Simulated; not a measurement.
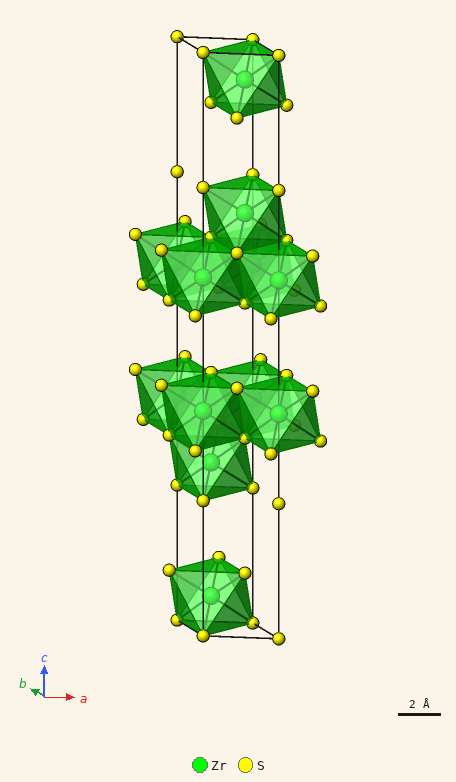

*The structure (polyhedral view of the cell 3 times as large as that of the calculation, set on its symmetry axes, seen slightly off an axis; polyhedra are completed across the faces of the cell).*

**Run report: Zr2S3, single-point calculation**

System: Zr2S3 (R-3m, 5 atoms in the cell).
Method: DFT, PBE, plane waves, PAW.

The structure was made by swapping elements on the sites of another compound; it need not be a known phase.

**Input**
```yaml
crystal:
  lattice:
    - [1.8510548954, 1.0687070421, 9.5999413908]
    - [-1.8510548954, 1.0687070421, 9.5999413908]
    - [0.0, -2.1374140843, 9.5999413908]
  atoms:
    - { symbol: Zr, position: [0.3855577148, 0.3855577148, 0.3855577148] }
    - { symbol: Zr, position: [0.6144422852, 0.6144422852, 0.6144422852] }
    - { symbol: S, position: [0.0, 0.0, 0.0] }
    - { symbol: S, position: [0.2315454436, 0.2315454436, 0.2315454436] }
    - { symbol: S, position: [0.7684545564, 0.7684545564, 0.7684545564] }
basis:
  ecutwfc: 420
kpoints:
  mp_grid: { grid: [12, 12, 12] }
hamiltonian:
  xc: pbe
scf:
  occupations: { method: gaussian, width: 0.1 }
  max_iter: "yes please"
output:
  forces: true
  eigenvalues: true
  stress: true
```

Run as:
```bash
dft run input.yaml --threads 1 --pin off --max-ram 2560MiB --backend cpu --events-out ev --progress --plain --runs-dir out
```

**Log**
```
Error: YAML parse error: error: line 20 column 13: invalid u64
  --> <input>:20:13
   |
18 | scf:
19 |   occupations: { method: gaussian, width: 0.1 }
20 |   max_iter: "yes please"
   |             ^ invalid u64
21 | output:
22 |   forces: true
   |
```

**Outcome**

```tsv
quantity	value
outcome	refused by the program
space group (tolerance 0.01 Å)	R-3m (166)
hardware	1 CPU thread, shared host
```

The input was spoiled on purpose: a value of the wrong type. The program refused the input: “YAML parse error: error: line 20 column 13: invalid u64 --> <input>:20:13 | 18 | scf: 19 | occupations: { method: gaussian, width: 0.1 } 20 | max_iter: "yes please" | ^ invalid u64 21 | output: 22 | forces: true |”

Cost: the run behind this (5 atoms in its input) lasted 0.02 s of wall time on one thread (processor not recorded). The program was a development build.
